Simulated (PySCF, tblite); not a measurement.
# C4H4O2: tautomers, NMR shifts

Wanted: tautomers, NMR shifts for C4H4O2 (`O=C1CCC1=O`).

Programs: tblite 0.8.0 and PySCF 2.14.0, with routines of our own; each step states its level. All values are computed. Atoms count from 0.

### Step 1. The starting structure

10 atoms, charge 0, multiplicity 1; geometry from: start built from the parent or by distance geometry.

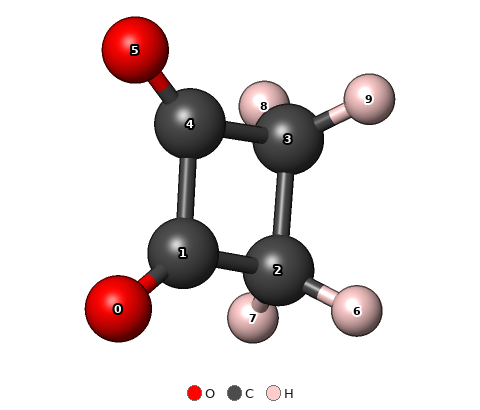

The starting geometry (oxygen red, carbon dark grey, hydrogen pink).

### Step 2. Optimising the geometry with GFN2-xTB

What the job is given:

```
{"job": {"kind": "relax", "xc": "GFN2-xTB", "basis": "xTB"}, "charge": 0, "multiplicity": 1}
O      2.301400     0.194100     0.632000
C      1.122400     0.108500     0.292600
C      0.079200     0.865400    -0.477400
C     -0.953300    -0.240600    -0.187200
C      0.148900    -0.996900     0.631100
O      0.297200    -2.004200     1.241500
H     -0.186200     1.851700    -0.058900
H      0.316000     0.998800    -1.535100
H     -1.299100    -0.813900    -1.041300
H     -1.808600     0.046300     0.457500
```

On the command line:

```
> OMP_NUM_THREADS=1 python redox_run.py task.json out
```

The driver reads the jobs from task.json and runs them one after another.

What it wrote:

```text
step      E/eV     max force
  0    -508.00383    3.048
  1    -508.01754    4.122
  2    -508.11314    0.641
  3    -508.12987    0.671
  4    -508.16672    0.850
  5    -508.18192    0.442
  6    -508.19216    0.237
  7    -508.19497    0.150
  8    -508.19599    0.087
  9    -508.19663    0.084
 10    -508.19690    0.052
 11    -508.19711    0.031
 12    -508.19720    0.022
 13    -508.19723    0.012
 14    -508.19724    0.009
```

Step by step:

```
step  energy from step 0 (eV)  largest force (eV/Å)
   0                   0.0000                3.0485
   1                  -0.0137                4.1218
   2                  -0.1093                0.6407
   3                  -0.1260                0.6705
   4                  -0.1629                0.8501
   5                  -0.1781                0.4415
   6                  -0.1883                0.2375
   7                  -0.1911                0.1504
   8                  -0.1922                0.0872
   9                  -0.1928                0.0839
  10                  -0.1931                0.0520
  11                  -0.1933                0.0309
  12                  -0.1934                0.0219
  13                  -0.1934                0.0120
  14                  -0.1934                0.0087
```

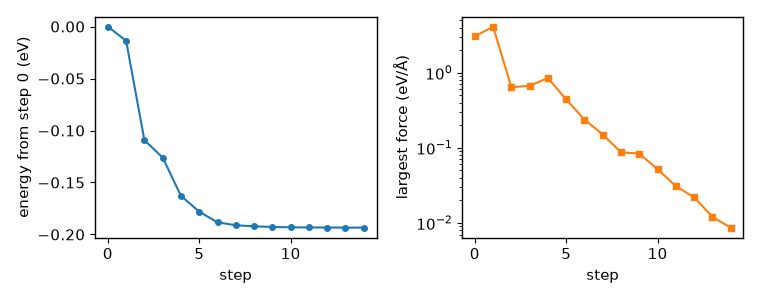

Energy and largest force along the relaxation.

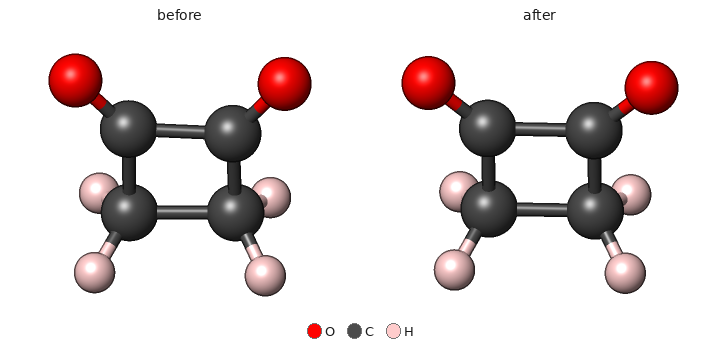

Before and after, at one scale.

Close pairs (by a distance rule), those that changed most:

```
 bond  before (Å)  after (Å)  change (Å)
C3–C4       1.567      1.522      -0.045
O0–C1       1.230      1.193      -0.037
C1–C4       1.511      1.541      +0.029
C3–H9       1.109      1.088      -0.021
C1–C2       1.501      1.522      +0.020
C2–H6       1.104      1.088      -0.016
C4–O5       1.187      1.193      +0.006
C2–H7       1.092      1.088      -0.004
```

The final coordinates are the input of the step that follows.

### Step 3. Harmonic vibrations with GFN2-xTB

What the job is given:

```
{"job": {"kind": "ir", "xc": "GFN2-xTB", "basis": "xTB"}, "charge": 0, "multiplicity": 1}
O      2.299677     0.313101     0.564022
C      1.151667     0.110999     0.310847
C      0.080398     0.858671    -0.469656
C     -0.928591    -0.261528    -0.159745
C      0.140974    -1.008790     0.623841
O      0.173832    -2.037782     1.226302
H     -0.156258     1.833293    -0.047663
H      0.330713     0.988876    -1.520608
H     -1.292504    -0.817205    -1.021760
H     -1.782143     0.029674     0.449365
```

What it wrote:

```text
mode    cm-1     km/mol
  1      48.2      0.00
  2     267.8     11.68
  3     318.9      9.28
  4     482.3      0.00
  5     547.1     13.29
  6     693.8     16.39
  7     704.8     22.66
  8     785.0      1.72
  9     960.6      1.88
 10     974.1      0.10
 11     976.7     40.64
 12    1010.9     53.45
 13    1077.1     89.39
 14    1142.4      0.00
 15    1200.6      3.13
 16    1206.9      0.25
 17    1406.6      6.06
 18    1428.2     38.97
 19    1843.4    214.05
 20    1855.4    389.96
 21    3006.0      0.03
 22    3019.0      8.23
 23    3021.6      9.81
 24    3024.1      1.83
ZPE 185.430  H(298)-E 202.414  G(298)-E 110.924 kJ/mol  S 306.86 J/(mol K)
```

Which atoms move in the most intense modes:

```
cm⁻¹  km/mol                               atoms
 694    16.4  C3 19 %, C2 19 %, O0 15 %, O5 15 %
 705    22.7  H8 21 %, H6 21 %, H9 21 %, H7 21 %
 977    40.6  C4 24 %, C1 24 %, C3 16 %, C2 16 %
1011    53.5  C3 21 %, C2 21 %, C1 15 %, C4 15 %
1077    89.4  C2 21 %, C3 21 %, C1 20 %, C4 20 %
1428    39.0  H8 22 %, H9 22 %, H7 22 %, H6 22 %
1843   214.1  C4 32 %, C1 32 %, O5 18 %, O0 18 %
1855   390.0  C1 32 %, C4 32 %, O0 18 %, O5 18 %
```

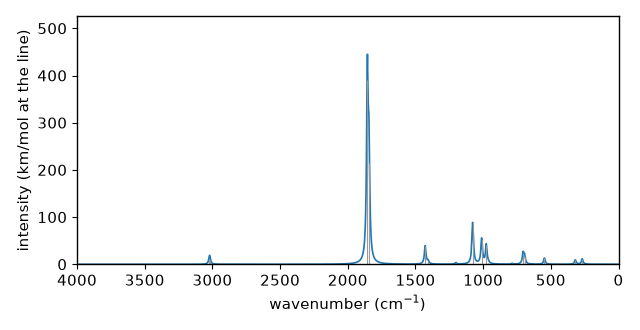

The infrared spectrum from these modes, unscaled. Lines are broadened to a width of 14 cm⁻¹ (Lorentzian).

### Step 4. Relaxing the molecule at PBE0-D3(BJ)/def2-SVP

The job, as its differences from that of step 3:

```diff
@@ -1,2 +1,2 @@
-{"job": {"kind": "ir", "xc": "GFN2-xTB", "basis": "xTB"}, "charge": 0, "multiplicity": 1}
+{"job": {"xc": "PBE0", "basis": "def2-SVP", "d3": "d3bj", "grid": 1, "kind": "geom"}, "charge": 0, "multiplicity": 1}
 O      2.299677     0.313101     0.564022
```

What it wrote:

```text
step   0  E = -304.67258405  max force = 0.014442
step   1  E = -304.67353908  max force = 0.001994
step   2  E = -304.67356520  max force = 0.000430
step   3  E = -304.67356622  max force = 0.000694
step   4  E = -304.67357088  max force = 0.001045
step   5  E = -304.67357638  max force = 0.000396
optimisation converged
```

Run time: 20 s. Hardware: 1 thread of Arm Neoverse V1, shared host.

The steps of the relaxation:

```
step  energy from step 0 (eV)  largest force component (eV/Å)
   0                   0.0000                          0.7426
   1                  -0.0260                          0.1025
   2                  -0.0267                          0.0221
   3                  -0.0267                          0.0357
   4                  -0.0269                          0.0537
   5                  -0.0270                          0.0204
```

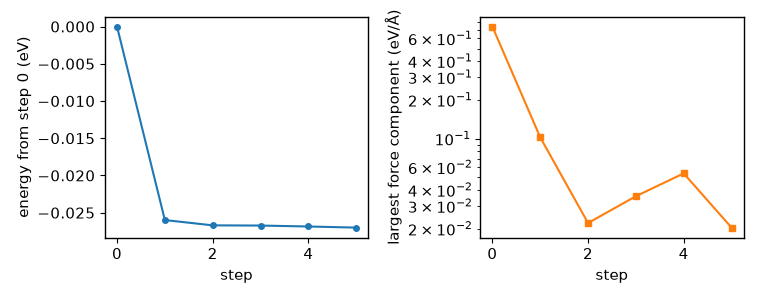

Energy and force, step by step.

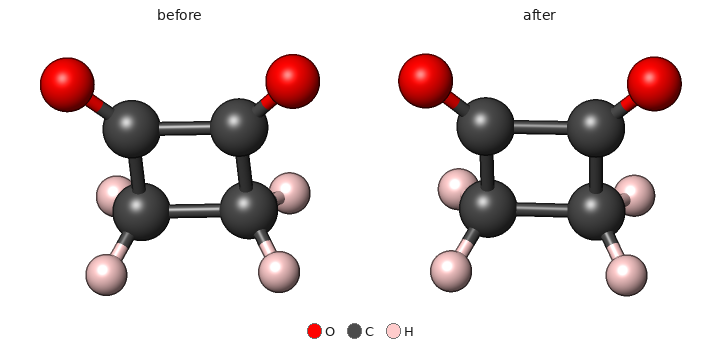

The geometry before (left) and after (right).

Distances of close pairs at the start and the end, largest changes first:

```
 bond  before (Å)  after (Å)  change (Å)
C1–C4       1.541      1.571      +0.030
C3–C4       1.522      1.539      +0.017
C1–C2       1.522      1.538      +0.017
C2–H7       1.088      1.100      +0.012
C3–H9       1.088      1.100      +0.012
C2–H6       1.088      1.100      +0.012
C3–H8       1.088      1.100      +0.012
C4–O5       1.193      1.190      -0.003
```

The final coordinates are the input of the step that follows.

```
                         at the end point                value
  point group (found at 0.08 Å tolerance)                   C2
rotational constants (GHz, main isotopes)  5.366, 4.090, 2.392
                        dipole moment (D)                 3.65
```

### Step 5. Harmonic vibrations (C₄H₄O₂): PBE0-D3(BJ)/def2-SVP

What the job is given:

```
{"job": {"xc": "PBE0", "basis": "def2-SVP", "d3": "d3bj", "grid": 2, "kind": "hessian"}, "charge": 0, "multiplicity": 1}
O      2.286287     0.513389     0.527000
C      1.161965     0.211381     0.282116
C     -0.007530     0.867708    -0.471683
C     -0.916331    -0.329895    -0.135237
C      0.242124    -1.019713     0.606162
O      0.383875    -2.052226     1.179726
H     -0.302389     1.836972    -0.042822
H      0.211715     1.016533    -1.539748
H     -1.287136    -0.913937    -0.990712
H     -1.767629    -0.112590     0.527393
```

What it wrote:

```text
coarse grid: 9000 points
cycle   1  E = -304.3964577609  dE =  1.060e+00  |g| = 1.033e+00  |ddm| = 3.672e+00
cycle   2  E = -303.4081807289  dE =  9.883e-01  |g| = 2.505e+00  |ddm| = 3.649e+00
cycle   3  E = -304.6110853049  dE = -1.203e+00  |g| = 1.463e-01  |ddm| = 2.657e+00
cycle   4  E = -304.6147983188  dE = -3.713e-03  |g| = 8.483e-02  |ddm| = 2.299e-01
cycle   5  E = -304.6164840245  dE = -1.686e-03  |g| = 1.429e-02  |ddm| = 8.432e-02
cycle   6  E = -304.6165279782  dE = -4.395e-05  |g| = 4.419e-03  |ddm| = 1.875e-02
cycle   7  E = -304.6165322915  dE = -4.313e-06  |g| = 7.383e-04  |ddm| = 8.568e-03
final grid: 88736 points
cycle   8  E = -304.6735387944  dE =  8.689e-06  |g| = 1.411e-02  |ddm| = 2.459e-02
cycle   9  E = -304.6733849652  dE =  1.538e-04  |g| = 3.138e-02  |ddm| = 3.585e-02
cycle  10  E = -304.6735778822  dE = -1.929e-04  |g| = 1.069e-03  |ddm| = 2.573e-02
cycle  11  E = -304.6735781449  dE = -2.627e-07  |g| = 1.364e-04  |ddm| = 1.054e-03
cycle  12  E = -304.6735781499  dE = -4.948e-09  |g| = 3.747e-05  |ddm| = 2.800e-04
cycle  13  E = -304.6735781502  dE = -2.992e-10  |g| = 1.899e-05  |ddm| = 7.557e-05
cycle  14  E = -304.6735781502  dE = -6.503e-11  |g| = 9.282e-06  |ddm| = 2.627e-05
converged SCF energy = -304.6735781502

mode    cm-1
  1      82.8
  2     286.3
  3     292.3
  4     497.0
  5     536.0
  6     680.3
  7     720.7
  8     730.9
  9     962.4
 10     976.1
 11     996.8
 12    1032.9
 13    1088.4
 14    1201.7
 15    1202.3
 16    1227.1
 17    1394.3
 18    1419.8
 19    1926.9
 20    1966.8
 21    3098.4
 22    3104.5
 23    3161.0
 24    3170.3
ZPE 189.944  H(298)-E 206.764  G(298)-E 115.624 kJ/mol  S 305.69 J/(mol K)
```

Wall time 2.1 min (1 thread of Arm Neoverse V1, shared host); peak memory 1.5 GiB.

Zero-point energy 189.94 kJ/mol (xTB gave 185.43).

### Step 6. Single point (C4H4O2): wB97X-D3(BJ)/def2-TZVP

Geometry: PBE0-D3(BJ)/def2-SVP.

The job, as its differences from that of step 5:

```diff
@@ -1,2 +1,2 @@
-{"job": {"xc": "PBE0", "basis": "def2-SVP", "d3": "d3bj", "grid": 2, "kind": "hessian"}, "charge": 0, "multiplicity": 1}
+{"job": {"kind": "sp", "xc": "wB97X", "basis": "def2-TZVP", "d3": "d3bj", "grid": 2}, "charge": 0, "multiplicity": 1}
 O      2.286287     0.513389     0.527000
```

What it wrote:

```text
coarse grid: 9000 points
cycle   1  E = -305.1968415952  dE =  1.320e+00  |g| = 1.118e+00  |ddm| = 2.685e+00
cycle   2  E = -304.8243137520  dE =  3.725e-01  |g| = 1.913e+00  |ddm| = 1.866e+00
cycle   3  E = -305.4525767087  dE = -6.283e-01  |g| = 7.048e-02  |ddm| = 1.206e+00
cycle   4  E = -305.4537648178  dE = -1.188e-03  |g| = 3.492e-02  |ddm| = 1.119e-01
cycle   5  E = -305.4541077505  dE = -3.429e-04  |g| = 1.048e-02  |ddm| = 3.772e-02
cycle   6  E = -305.4541522148  dE = -4.446e-05  |g| = 2.926e-03  |ddm| = 1.878e-02
cycle   7  E = -305.4541577940  dE = -5.579e-06  |g| = 1.006e-03  |ddm| = 1.047e-02
final grid: 88736 points
cycle   8  E = -305.4487729203  dE = -3.933e-05  |g| = 6.572e-03  |ddm| = 5.456e-02
cycle   9  E = -305.4487654055  dE =  7.515e-06  |g| = 9.364e-03  |ddm| = 8.245e-03
cycle  10  E = -305.4487800092  dE = -1.460e-05  |g| = 3.468e-04  |ddm| = 5.181e-03
cycle  11  E = -305.4487800346  dE = -2.541e-08  |g| = 1.496e-04  |ddm| = 4.434e-04
cycle  12  E = -305.4487800400  dE = -5.429e-09  |g| = 2.416e-05  |ddm| = 1.239e-04
converged SCF energy = -305.4487800400
```

It took 9 s on 1 thread of Arm Neoverse V1, shared host.

### Step 7. Single point (C4H4O2): wB97X-D3(BJ)/def2-TZVP in 1,4-dioxane

Geometry: PBE0-D3(BJ)/def2-SVP.

The job, as its differences from that of step 6:

```diff
@@ -1,2 +1,2 @@
-{"job": {"kind": "sp", "xc": "wB97X", "basis": "def2-TZVP", "d3": "d3bj", "grid": 2}, "charge": 0, "multiplicity": 1}
+{"job": {"kind": "sp", "xc": "wB97X", "basis": "def2-TZVP", "d3": "d3bj", "grid": 2, "solvent": "1,4-dioxane"}, "charge": 0, "multiplicity": 1}
 O      2.286287     0.513389     0.527000
```

What it wrote:

```text
final grid: 88736 points
cycle   1  E = -305.4538901129  dE = -3.232e-04  |g| = 2.670e-02  |ddm| = 8.050e-02
cycle   2  E = -305.4537932700  dE =  9.684e-05  |g| = 3.712e-02  |ddm| = 4.168e-02
cycle   3  E = -305.4540256217  dE = -2.324e-04  |g| = 1.855e-03  |ddm| = 1.891e-02
cycle   4  E = -305.4540272362  dE = -1.614e-06  |g| = 7.371e-04  |ddm| = 7.042e-03
cycle   5  E = -305.4540274278  dE = -1.916e-07  |g| = 2.077e-04  |ddm| = 1.872e-03
cycle   6  E = -305.4540274431  dE = -1.532e-08  |g| = 4.742e-05  |ddm| = 6.025e-04
cycle   7  E = -305.4540274444  dE = -1.287e-09  |g| = 1.207e-05  |ddm| = 1.825e-04
converged SCF energy = -305.4540274444
```

Wall time 8.7 s (1 thread of Arm Neoverse V1, shared host); peak memory 0.79 GiB.

### Step 8. Single point (C₄H₄O₂): wB97X-D3(BJ)/def2-TZVP in toluene

Geometry: PBE0-D3(BJ)/def2-SVP.

The job, as its differences from that of step 7:

```diff
@@ -1,2 +1,2 @@
-{"job": {"kind": "sp", "xc": "wB97X", "basis": "def2-TZVP", "d3": "d3bj", "grid": 2, "solvent": "1,4-dioxane"}, "charge": 0, "multiplicity": 1}
+{"job": {"kind": "sp", "xc": "wB97X", "basis": "def2-TZVP", "d3": "d3bj", "grid": 2, "solvent": "toluene"}, "charge": 0, "multiplicity": 1}
 O      2.286287     0.513389     0.527000
```

What it wrote:

```text
final grid: 88736 points
cycle   1  E = -305.4542611816  dE = -3.710e-04  |g| = 2.845e-02  |ddm| = 8.585e-02
cycle   2  E = -305.4541537554  dE =  1.074e-04  |g| = 3.940e-02  |ddm| = 4.444e-02
cycle   3  E = -305.4544156671  dE = -2.619e-04  |g| = 2.018e-03  |ddm| = 2.006e-02
cycle   4  E = -305.4544176086  dE = -1.942e-06  |g| = 7.860e-04  |ddm| = 7.726e-03
cycle   5  E = -305.4544178263  dE = -2.176e-07  |g| = 2.213e-04  |ddm| = 1.981e-03
cycle   6  E = -305.4544178437  dE = -1.749e-08  |g| = 5.024e-05  |ddm| = 6.417e-04
cycle   7  E = -305.4544178452  dE = -1.472e-09  |g| = 1.245e-05  |ddm| = 1.977e-04
converged SCF energy = -305.4544178452
```

It took 8.8 s on 1 thread of Arm Neoverse V1, shared host; peak memory 0.8 GiB.

### Step 9. Single point (C₄H₄O₂): wB97X-D3(BJ)/def2-TZVP in ethanol

Geometry: PBE0-D3(BJ)/def2-SVP.

The job, as its differences from that of step 8:

```diff
@@ -1,2 +1,2 @@
-{"job": {"kind": "sp", "xc": "wB97X", "basis": "def2-TZVP", "d3": "d3bj", "grid": 2, "solvent": "toluene"}, "charge": 0, "multiplicity": 1}
+{"job": {"kind": "sp", "xc": "wB97X", "basis": "def2-TZVP", "d3": "d3bj", "grid": 2, "solvent": "ethanol"}, "charge": 0, "multiplicity": 1}
 O      2.286287     0.513389     0.527000
```

What it wrote:

```text
final grid: 88736 points
cycle   1  E = -305.4598887068  dE = -1.449e-03  |g| = 5.261e-02  |ddm| = 1.610e-01
cycle   2  E = -305.4596567541  dE =  2.320e-04  |g| = 6.886e-02  |ddm| = 8.617e-02
cycle   3  E = -305.4604636772  dE = -8.069e-04  |g| = 5.152e-03  |ddm| = 3.518e-02
cycle   4  E = -305.4604788479  dE = -1.517e-05  |g| = 1.435e-03  |ddm| = 2.169e-02
cycle   5  E = -305.4604795920  dE = -7.440e-07  |g| = 4.141e-04  |ddm| = 3.394e-03
cycle   6  E = -305.4604796594  dE = -6.746e-08  |g| = 8.905e-05  |ddm| = 1.263e-03
cycle   7  E = -305.4604796651  dE = -5.651e-09  |g| = 1.716e-05  |ddm| = 4.524e-04
converged SCF energy = -305.4604796651
```

It took 8.6 s on 1 thread of Arm Neoverse V1, shared host; peak memory 0.8 GiB.

### Step 10. Relaxing the molecule with GFN2-xTB

This step treats C4H4O2, `O=C1CC=C1O`.

What the job is given:

```
{"job": {"kind": "relax", "xc": "GFN2-xTB", "basis": "xTB"}, "charge": 0, "multiplicity": 1}
O     -0.642300     1.918700    -1.231700
C     -0.424300     0.890300    -0.582700
C     -1.198900    -0.298400    -0.120200
C      0.035500    -0.756300     0.494300
C      0.730100     0.278200     0.126900
O      2.052900     0.633000     0.291700
H     -1.566800    -0.925900    -0.955500
H     -1.998500     0.054800     0.585200
H      0.297100    -1.661600     1.090900
H      2.732900    -0.123500     0.256200
```

What it wrote:

```text
step      E/eV     max force
  0    -507.30667    4.182
  1    -507.38795    6.502
  2    -507.65739    1.671
  3    -507.69257    1.597
  4    -507.72907    0.431
  5    -507.76170    0.505
  6    -507.77802    0.449
  7    -507.78861    0.289
  8    -507.79808    0.305
  9    -507.80669    0.343
 10    -507.81450    0.298
 11    -507.82252    0.242
 12    -507.82957    0.239
 13    -507.83449    0.201
 14    -507.83740    0.145
 15    -507.84012    0.194
 16    -507.84296    0.246
 17    -507.84650    0.222
 18    -507.84946    0.125
 19    -507.85045    0.120
 20    -507.85162    0.098
 21    -507.85259    0.109
 22    -507.85344    0.081
 23    -507.85411    0.079
 24    -507.85460    0.061
 25    -507.85490    0.046
 26    -507.85509    0.038
 27    -507.85524    0.034
 28    -507.85536    0.033
 29    -507.85542    0.018
 30    -507.85545    0.014
 31    -507.85547    0.013
 32    -507.85550    0.021
 33    -507.85553    0.022
 34    -507.85558    0.023
 35    -507.85565    0.030
 36    -507.85575    0.044
 37    -507.85587    0.045
 38    -507.85596    0.030
 39    -507.85602    0.018
 40    -507.85605    0.014
 41    -507.85607    0.013
 42    -507.85608    0.010
 43    -507.85609    0.010
 44    -507.85610    0.014
 45    -507.85612    0.018
 46    -507.85614    0.012
 47    -507.85614    0.006
```

The steps of the relaxation: (not every step is listed)

```
step  energy from step 0 (eV)  largest force (eV/Å)
   0                   0.0000                4.1821
   1                  -0.0813                6.5024
   2                  -0.3507                1.6707
   3                  -0.3859                1.5967
   4                  -0.4224                0.4307
   5                  -0.4550                0.5050
   6                  -0.4714                0.4494
   7                  -0.4819                0.2888
   8                  -0.4914                0.3054
  11                  -0.5159                0.2425
  14                  -0.5307                0.1453
  17                  -0.5398                0.2221
  20                  -0.5450                0.0981
  23                  -0.5474                0.0792
  26                  -0.5484                0.0380
  29                  -0.5487                0.0185
  32                  -0.5488                0.0205
  35                  -0.5490                0.0295
  38                  -0.5493                0.0297
  41                  -0.5494                0.0127
  42                  -0.5494                0.0102
  43                  -0.5494                0.0103
  44                  -0.5494                0.0145
  45                  -0.5494                0.0176
  46                  -0.5495                0.0121
  47                  -0.5495                0.0058
```

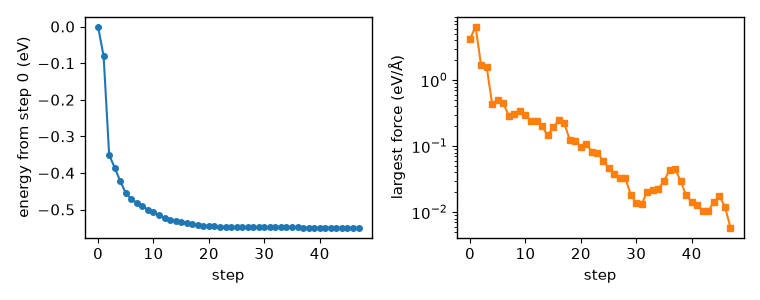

Energy and largest force along the relaxation.

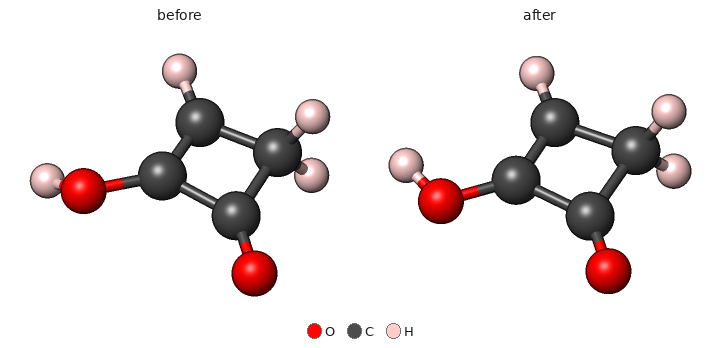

Before and after, at one scale.

Close pairs (by a distance rule), those that changed most:

```
 bond  before (Å)  after (Å)  change (Å)
C2–C3       1.453      1.514      +0.062
O5–H9       1.018      0.966      -0.052
C1–C2       1.492      1.544      +0.052
C3–C4       1.299      1.346      +0.047
O0–C1       1.235      1.193      -0.043
C3–H8       1.115      1.074      -0.041
C4–O5       1.379      1.339      -0.040
C2–H7       1.123      1.089      -0.034
```

The final coordinates are the input of the step that follows.

### Step 11. Vibrational analysis with GFN2-xTB

What the job is given:

```
{"job": {"kind": "ir", "xc": "GFN2-xTB", "basis": "xTB"}, "charge": 0, "multiplicity": 1}
O     -0.598406     1.902788    -1.208808
C     -0.374804     0.904112    -0.596038
C     -1.232598    -0.280962    -0.102255
C      0.076860    -0.792032     0.461459
C      0.807804     0.249289     0.022286
O      2.092305     0.624360     0.077289
H     -1.680750    -0.876913    -0.896571
H     -1.998974    -0.012551     0.624128
H      0.305647    -1.683073     1.015476
H      2.620680    -0.025710     0.557978
```

What it wrote:

```text
mode    cm-1     km/mol
  1     139.7      0.12
  2     283.0      1.39
  3     320.3     16.67
  4     452.2    179.26
  5     524.3     28.23
  6     613.6      0.69
  7     693.4     23.62
  8     777.6     17.84
  9     803.7      3.98
 10     937.4     63.90
 11     953.0      8.31
 12    1012.5     10.94
 13    1040.2      2.87
 14    1112.1    159.40
 15    1190.0     78.27
 16    1217.5     52.69
 17    1301.6      6.88
 18    1451.8      0.69
 19    1676.4    255.21
 20    1879.1    489.38
 21    2980.9     21.19
 22    2998.5     32.43
 23    3138.1     21.64
 24    3492.8     19.76
ZPE 185.359  H(298)-E 202.187  G(298)-E 109.711 kJ/mol  S 310.16 J/(mol K)
```

Which atoms move in the most intense modes:

```
cm⁻¹  km/mol                      atoms
 452   179.3           H9 70 %, O5 14 %
 937    63.9  C1 49 %, C3 19 %, C2 11 %
1112   159.4  H9 45 %, O5 17 %, C3 14 %
1190    78.3  C2 30 %, H7 25 %, H6 25 %
1218    52.7  C3 37 %, C2 24 %, H8 20 %
1676   255.2           C4 59 %, C3 29 %
1879   489.4           C1 62 %, O0 32 %
2998    32.4           H6 49 %, H7 47 %
```

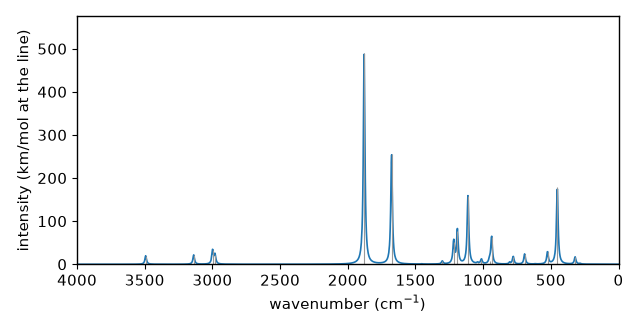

The infrared spectrum from these modes, unscaled. Lines are broadened to a width of 14 cm⁻¹ (Lorentzian).

(Part 1 of 4 ends here.)
